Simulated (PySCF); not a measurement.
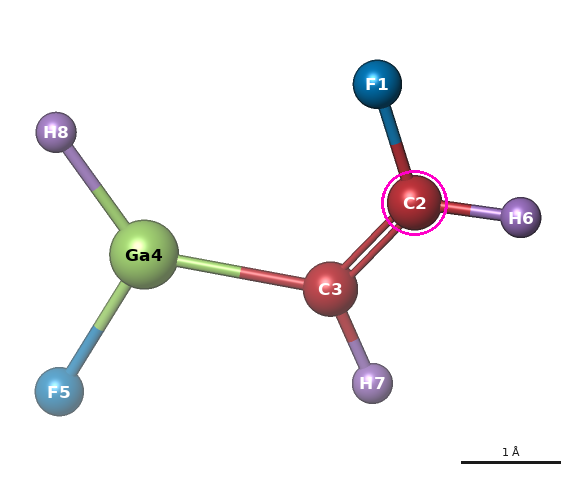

Orthographic view. Atoms fade into the background with distance from the viewer. Computed geometry: PBE0-D3(BJ)/def2-SVP optimisation. No frequency run is at hand to confirm it as a minimum.

Which atoms are bonded to the circled atom?

Answer. The circled atom is C2; it is bonded to F1, C3, H6.

Which atom is farthest from the viewer?

Answer. F5, 1.0 Å behind the mean position.

Which two atoms are farthest apart in space?

Answer. F5 and H6, 5.23 Å.

What is the shortest path along bonds from the circled atom to H8?

Answer. C2–C3–Ga4–H8, 3 bonds; through space the two are 3.74 Å apart.

The PBE0-D3(BJ)/def2-SVP geometry optimisation behind this (8 atoms in its input) needed 54 s (wall time) on one thread of Arm Neoverse V1, with a peak memory of 0.42 GiB. The host was shared with other jobs.
